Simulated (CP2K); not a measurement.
# C3H6O (acetone): GFN1-xTB

Aim: the vertical ionisation energy of C3H6O (acetone) at GFN1-xTB, from 2 runs. 

The calculation is run with CP2K 2026.2.

## Step 1: The structure to begin with

C3H6O has 10 atoms, charge 0, and is taken as a singlet. As SMILES, `CC(C)=O`. Geometry: relaxed at PBE0-D4/def2-TZVP.

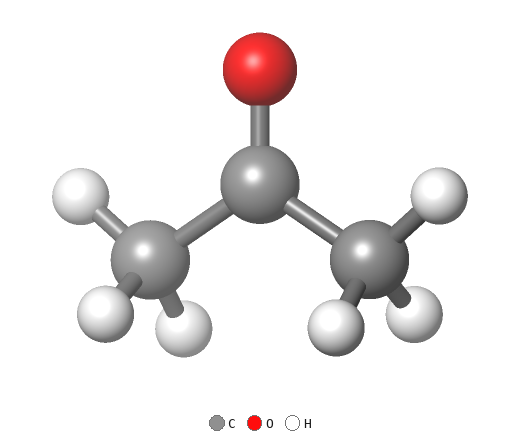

Viewed from a chosen angle; carbon grey, oxygen red, hydrogen white.

## Step 2: A single-point energy at GFN1-xTB

Contents of molecule.xyz:

```xyz
10

C     -0.763500     0.843700    -0.605500
C      0.498000     0.046700    -0.400600
C      0.525100    -0.866200     0.797100
O      1.435000     0.134800    -1.154100
H     -1.637300     0.186500    -0.611300
H     -0.898500     1.540800     0.227000
H     -0.707800     1.399400    -1.539600
H     -0.233900    -1.646100     0.683600
H      1.506700    -1.325600     0.895800
H      0.276100    -0.314000     1.707400
```

Contents of job.inp:

```
&GLOBAL
    PROJECT_NAME job
    RUN_TYPE ENERGY
    PRINT_LEVEL MEDIUM
&END GLOBAL

&FORCE_EVAL
    METHOD QUICKSTEP
    &DFT
        &QS
            METHOD XTB
            EPS_DEFAULT 1.0E-10
            &XTB
                GFN_TYPE TBLITE
                &TBLITE
                    METHOD GFN1
                &END TBLITE
                CHECK_ATOMIC_CHARGES F
            &END XTB
        &END QS
        # cluster boundary conditions
        &POISSON
            PERIODIC NONE
            POISSON_SOLVER ANALYTIC
        &END POISSON
        &SCF
            SCF_GUESS ATOMIC
            EPS_SCF 1.0E-07
            MAX_SCF 150
            ADDED_MOS 4
            &DIAGONALIZATION
                ALGORITHM STANDARD
            &END DIAGONALIZATION
            &MIXING
                METHOD DIRECT_P_MIXING
                ALPHA 0.4
            &END MIXING
            &SMEAR ON
                METHOD FERMI_DIRAC
                ELECTRONIC_TEMPERATURE [K] 300
            &END SMEAR
        &END SCF
        &PRINT
            &MOMENTS
                PERIODIC F
                REFERENCE COM
                MAX_MOMENT 1
            &END MOMENTS
            &MO ON
                ENERGIES T
                OCCUPATION_NUMBERS T
                NDIGITS 6
                &EACH
                    QS_SCF 0
                &END EACH
                ADD_LAST NUMERIC
            &END MO
            &HIRSHFELD OFF
            &END HIRSHFELD
        &END PRINT
    &END DFT
    # atoms, cell and kinds
    &SUBSYS
        # box in angstrom
        &CELL
            ABC 15.1 15.2 15.2
            PERIODIC NONE
        &END CELL
        &TOPOLOGY
            COORD_FILE_NAME molecule.xyz
            COORD_FILE_FORMAT XYZ
            &CENTER_COORDINATES
            &END CENTER_COORDINATES
        &END TOPOLOGY
    &END SUBSYS
&END FORCE_EVAL
```

Command:

```
$ OMP_NUM_THREADS=1 cp2k.psmp -i job.inp -o job.out
```

Output:

```text
CP2K| version string:                                       CP2K version 2026.2
[...]
 GLOBAL| Method name                                                        CP2K
[...]
 GLOBAL| Run type                                                         ENERGY
[...]
                             - Atoms:                                         10
[...]
                             - Spherical basis functions:                     28
[...]
 Number of electrons:                                                         24
[...]
  *** SCF run converged in    13 steps ***
[...]
  Fermi energy:                                                -0.31243493744413
[...]
 TB_DIPOLE| Moment [Debye]         -2.59534748      -0.24363971       2.08740593
 TB_DIPOLE| Derivative [a.u.]       0.00000000       0.00000000       0.00000000
[...]
 ENERGY| Total FORCE_EVAL ( QS ) energy [hartree]            -14.273761313016594
[...]
```

Wall time 0.28 s (1 thread of Arm Neoverse V1, shared host).

## Step 3: The doublet cation

molecule.xyz is that of step 2.

Contents of run.inp:

```
&GLOBAL
   PROJECT run
   RUN_TYPE ENERGY
   PRINT_LEVEL MEDIUM
&END
&FORCE_EVAL
   METHOD Quickstep
   &DFT
      CHARGE 1
      MULTIPLICITY 2
      UNRESTRICTED_KOHN_SHAM T
      &QS
         METHOD XTB
         EPS_DEFAULT 1.0E-10
         &XTB
            GFN_TYPE TBLITE
            &TBLITE
               METHOD GFN1
            &END
            CHECK_ATOMIC_CHARGES F
         &END
      &END
      # no periodic images
      &POISSON
         PERIODIC NONE
         POISSON_SOLVER ANALYTIC
      &END
      &SCF
         SCF_GUESS ATOMIC
         EPS_SCF 1.0E-07
         MAX_SCF 150
         ADDED_MOS 4
         &DIAGONALIZATION
            ALGORITHM STANDARD
         &END
         &MIXING
            METHOD DIRECT_P_MIXING
            ALPHA 0.4
         &END
         &SMEAR ON
            METHOD FERMI_DIRAC
            ELECTRONIC_TEMPERATURE [K] 300
         &END
      &END
      # extra output
      &PRINT
         &MOMENTS
            PERIODIC F
            REFERENCE COM
            MAX_MOMENT 1
         &END
         &MO ON
            ENERGIES T
            OCCUPATION_NUMBERS T
            NDIGITS 6
            &EACH
               QS_SCF 0
            &END
            ADD_LAST NUMERIC
         &END
         &HIRSHFELD OFF
         &END
      &END
   &END
   # atoms, cell and kinds
   &SUBSYS
      # box in angstrom
      &CELL
         ABC 15.1 15.2 15.2
         PERIODIC NONE
      &END
      &TOPOLOGY
         COORD_FILE_NAME molecule.xyz
         COORD_FILE_FORMAT XYZ
         &CENTER_COORDINATES
         &END
      &END
   &END
&END
```

Command:

```
$ OMP_NUM_THREADS=1 cp2k.psmp run.inp > run.out
```

Output:

```text
CP2K| version string:                                       CP2K version 2026.2
[...]
 GLOBAL| Method name                                                        CP2K
[...]
 GLOBAL| Run type                                                         ENERGY
[...]
                             - Atoms:                                         10
[...]
                             - Spherical basis functions:                     28
[...]
 Number of electrons:                                                         12
[...]
  *** SCF run converged in    19 steps ***
[...]
  Fermi energy:                                                -0.72473319824554
[...]
 TB_DIPOLE| Moment [Debye]         -3.34281640      -0.31355028       2.68877353
 TB_DIPOLE| Derivative [a.u.]       0.00000000       0.00000000       0.00000000
[...]
 ENERGY| Total FORCE_EVAL ( QS ) energy [hartree]            -13.690406555397010
[...]
```

Run time: 0.33 s. Hardware: 1 thread of Arm Neoverse V1, shared host.

## Step 4: What came out

At GFN1-xTB:

| quantity | value |
| --- | --- |
| singlet C3H6O: total energy | -14.27376 Eh |
| singlet C3H6O: dipole moment (from atomic charges alone) | 3.34 D |
| singlet C3H6O: HOMO energy | -12.15 eV |
| singlet C3H6O: LUMO energy | -7.61 eV |
| singlet C3H6O: HOMO–LUMO gap | 4.55 eV |
| doublet cation: total energy | -13.69041 Eh |
| doublet cation: HOMO energy (highest over α and β) | -19.92 eV |
| doublet cation: LUMO energy (lowest over α and β) | -19.52 eV |
| vertical ionisation energy (to the doublet cation) | 15.874 eV |

What this shows: Removing an electron at fixed nuclei costs 15.87 eV (1532 kJ/mol). xTB total energies overstate such differences by several eV unless an empirical shift is taken off; none is applied here. The dipole (singlet C3H6O) comes from point charges on the atoms alone, without atomic dipoles, so it is partial.
